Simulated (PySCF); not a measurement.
## NMR shielding calculation, with input and output: C₂H₅F₃Si

The run: NMR shielding calculation of C₂H₅F₃Si, SMILES FC(F)(F)C[SiH3]. Method and program: GIAO PW91/pcSseg-1 NMR shielding, non-relativistic, gas phase (PySCF 2.14.0).

The geometry comes from this level: GFN2-xTB. Figures and captions count atoms from 1; the log counts them from 0 in places.

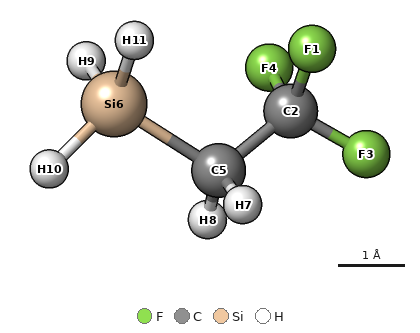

*The input geometry (ball-and-stick view, seen at a tilt; atoms are numbered from 1 in the order of the input).*

Bond lengths as drawn: C–C 1.49 Å, C–F 1.35 Å, C–H 1.09 Å, C–Si 1.92 Å and H–Si 1.46 Å.

Input file
```
{"job": {"kind": "nmr", "xc": "PW91", "basis": "pcSseg-1", "pop": false}, "charge": 0, "multiplicity": 1}
F     -0.987524     1.643441    -0.538942
C     -1.263583     0.421218    -0.049459
F     -2.486880     0.106159    -0.518712
F     -1.409513     0.577741     1.278718
C     -0.218588    -0.588968    -0.397169
Si     1.483729    -0.060772     0.305072
H     -0.195854    -0.677213    -1.482360
H     -0.541112    -1.546062     0.010298
H      1.370679     0.028639     1.757581
H      2.407443    -1.120938    -0.095144
H      1.846629     1.219424    -0.295846
```

The first line tells a small driver script what to run in PySCF; the rest is the geometry in Å.

Launch command:
```bash
OMP_NUM_THREADS=1 python <driver script> task.json out
```

Output
```
coarse grid: 10160 points
cycle   1  E = -667.8789418662  dE =  6.341e-01  |g| = 9.252e-01  |ddm| = 2.850e+00
cycle   2  E = -667.5718785796  dE =  3.071e-01  |g| = 1.700e+00  |ddm| = 1.308e+00
cycle   3  E = -668.0172593455  dE = -4.454e-01  |g| = 1.165e-01  |ddm| = 8.452e-01
cycle   4  E = -668.0194479174  dE = -2.189e-03  |g| = 6.596e-02  |ddm| = 1.325e-01
cycle   5  E = -668.0204575141  dE = -1.010e-03  |g| = 8.806e-03  |ddm| = 5.652e-02
cycle   6  E = -668.0204763602  dE = -1.885e-05  |g| = 2.868e-03  |ddm| = 1.074e-02
cycle   7  E = -668.0204779560  dE = -1.596e-06  |g| = 4.180e-04  |ddm| = 2.912e-03
final grid: 96016 points
cycle   8  E = -668.0896177115  dE = -4.213e-05  |g| = 9.964e-03  |ddm| = 2.323e-02
cycle   9  E = -668.0895714778  dE =  4.623e-05  |g| = 1.907e-02  |ddm| = 1.722e-02
cycle  10  E = -668.0896363000  dE = -6.482e-05  |g| = 6.788e-04  |ddm| = 1.121e-02
cycle  11  E = -668.0896363777  dE = -7.766e-08  |g| = 2.662e-04  |ddm| = 7.380e-04
cycle  12  E = -668.0896363922  dE = -1.452e-08  |g| = 5.228e-05  |ddm| = 2.325e-04
cycle  13  E = -668.0896363928  dE = -5.718e-10  |g| = 1.730e-05  |ddm| = 5.404e-05
```

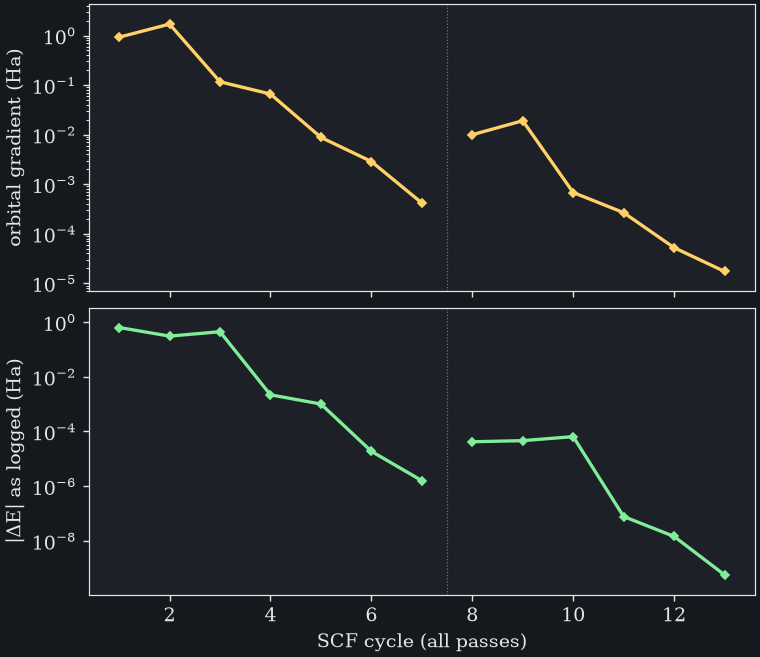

*Convergence of the self-consistent field: orbital gradient and size of the energy change against the SCF cycle. The dotted line marks the change from a coarse to the final integration grid.*

The first 7 cycles use a coarse grid, the final grid takes over at cycle 8, and the field converges after 13 cycles in all.

```
converged SCF energy = -668.0896363928

GIAO shielding tensors (ppm)
atom      isotropic    diamagn.    paramagn.     s11        s22        s33       span
  0 F      230.817     475.613    -244.796    139.374    236.338    316.738    177.364
  1 C       38.631     242.026    -203.395     31.142     40.140     44.612     13.470
  2 F      220.771     472.344    -251.573    129.202    212.806    320.305    191.103
  3 F      230.634     475.633    -244.999    139.174    235.915    316.814    177.640
  4 C      160.926     254.747     -93.821    145.198    149.318    188.263     43.066
  5 Si     408.341     880.560    -472.219    384.534    400.690    439.798     55.263
  6 H       29.979      30.669      -0.691     26.046     28.778     35.111      9.065
  7 H       29.976      30.680      -0.704     26.050     28.779     35.099      9.049
  8 H       27.539      28.964      -1.425     23.886     26.480     32.250      8.364
  9 H       27.777      28.663      -0.887     24.598     25.508     33.224      8.626
 10 H       27.534      28.956      -1.422     23.883     26.467     32.252      8.369
```

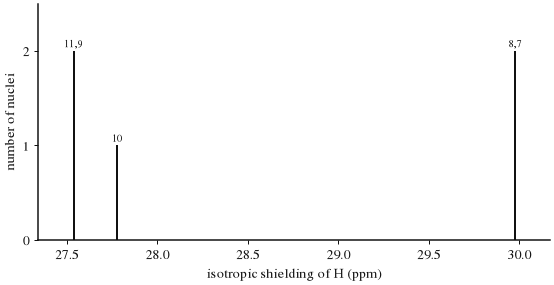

*Isotropic shieldings of the hydrogen nuclei in this fixed geometry, labelled by atom number; shielding grows to the right, so chemical shift grows to the left.*

The least shielded is H11 (27.5 ppm), the most shielded H7 (30.0 ppm).

Results in brief

```tsv
quantity	value
outcome	converged
total energy	−668.089636 hartree
HOMO	−8.38 eV
LUMO	−0.35 eV
dipole moment	2.19 D
isotropic shielding, F	220.8 to 230.8 ppm
isotropic shielding, C	38.6 to 160.9 ppm
isotropic shielding, Si	408.3 ppm
isotropic shielding, H	27.5 to 30.0 ppm
hardware	1 CPU thread, shared host
wall time	22 s
peak memory	0.65 GiB
```

Notes

Settings chosen away from the usual ones: PW91/pcSseg-1.

Hardware: one thread of Arm Neoverse N1. The machine was shared with other jobs.
